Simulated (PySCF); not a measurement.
**C6H9FO2: density, localisation and related maps**

```yaml
atoms:
  - { symbol: C, position_ang: [2.3621, 0.1118, 0.0053] }
  - { symbol: C, position_ang: [0.9099, -0.2666, 0.1817] }
  - { symbol: O, position_ang: [0.3714, -0.5253, -1.0920] }
  - { symbol: C, position_ang: [-0.9584, -0.9581, -1.0713] }
  - { symbol: C, position_ang: [-1.8874, 0.1015, -0.4612] }
  - { symbol: C, position_ang: [-1.3624, 0.4154, 0.9109] }
  - { symbol: O, position_ang: [-1.9670, 0.2567, 1.9413] }
  - { symbol: C, position_ang: [0.1021, 0.8327, 0.8806] }
  - { symbol: F, position_ang: [0.2131, 2.0011, 0.1582] }
  - { symbol: H, position_ang: [2.8442, 0.2740, 0.9800] }
  - { symbol: H, position_ang: [2.8938, -0.6894, -0.5259] }
  - { symbol: H, position_ang: [2.4331, 1.0354, -0.5851] }
  - { symbol: H, position_ang: [0.8257, -1.1743, 0.8191] }
  - { symbol: H, position_ang: [-1.2441, -1.1680, -2.1117] }
  - { symbol: H, position_ang: [-1.0524, -1.9032, -0.4977] }
  - { symbol: H, position_ang: [-1.8357, 1.0103, -1.0813] }
  - { symbol: H, position_ang: [-2.9259, -0.2506, -0.3956] }
  - { symbol: H, position_ang: [0.4580, 1.0027, 1.9093] }
```

Geometry: PBE0-D3(BJ)/def2-SVP.

Level of theory: PBE0/pcSseg-1, SCF density, gas phase, non-relativistic in PySCF.

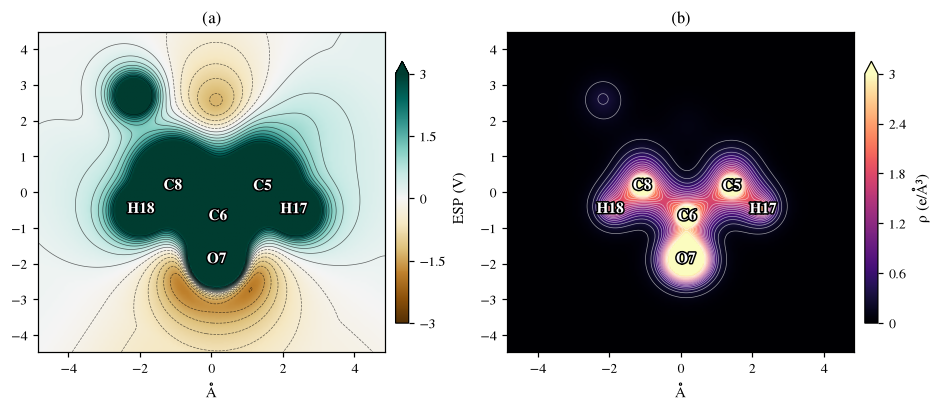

Figure 1. (a) molecular electrostatic potential; (b) total electron density on the plane of atoms C6, C5 and H17.

### What does the map show?

The plane passes through C, O and H nuclei. C–O (1.21 Å): ρ is about 3.3 e/Å³ halfway. C–C (1.50 Å): the density is about 1.8 e/Å³ at the midpoint. C–H (1.10 Å): ρ is about 2 e/Å³ halfway. In this plane, outside the dense part of the molecule, the potential is most negative (−1.9 V) near O7.

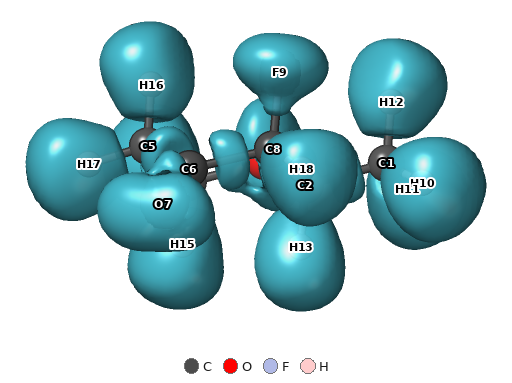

Figure 2. Isosurface of the ELF at 0.75 (cyan), seen from one side. Core shells and regions of very low density are left out.

### Describe the localisation domains.

At this value the surface marks out five regions between bonded C–C atoms (shared pairs), nine regions around hydrogen nuclei, one region on F in which the atom's valence shell and bonds are merged and two regions on O in which the atom's valence shell and bonds are merged. Profiles from the grid: C–O (1.21 Å): the ELF peaks at about 0.85 between the atoms; a short, multiple covalent bond. C–F (1.38 Å): the ELF peaks at about 0.85 between the atoms, as expected for a polar covalent bond.

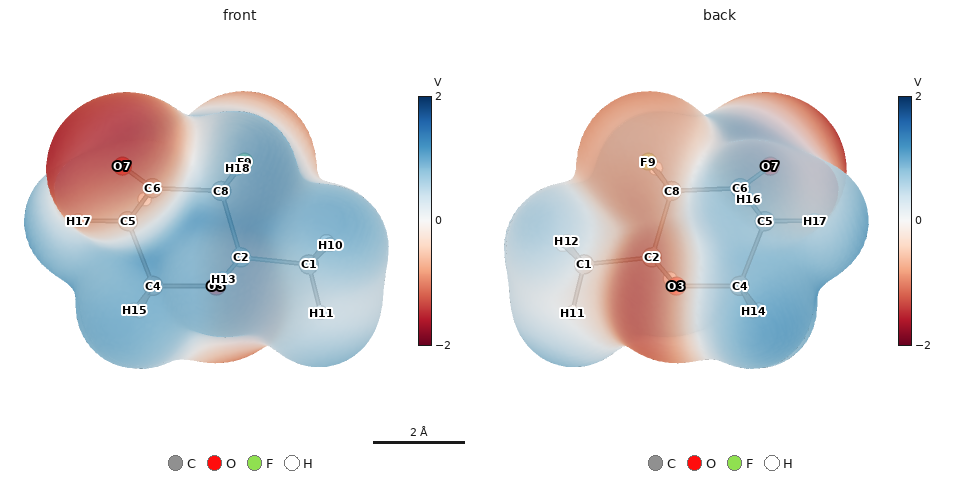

Figure 3. The molecular electrostatic potential painted on the density surface at 0.002 e/bohr³, seen from the front and from behind; the colour scale runs from red (negative) to blue (positive).

### Which sites attract a positive test charge, and which a negative one?

A positive charge is drawn to the negative regions and a negative charge to the positive ones. The most negative region (about −1.5 V) lies over O7, the most positive (about +1.1 V) over C2, C8 and H18. O7 is a likely acceptor of a hydrogen bond.

The PBE0/pcSseg-1 NMR shielding run behind this (18 atoms in its input) took 73 s of wall time on one thread of Arm Neoverse N1, with a peak memory of 0.81 GiB. The host was shared, so the time is rough.
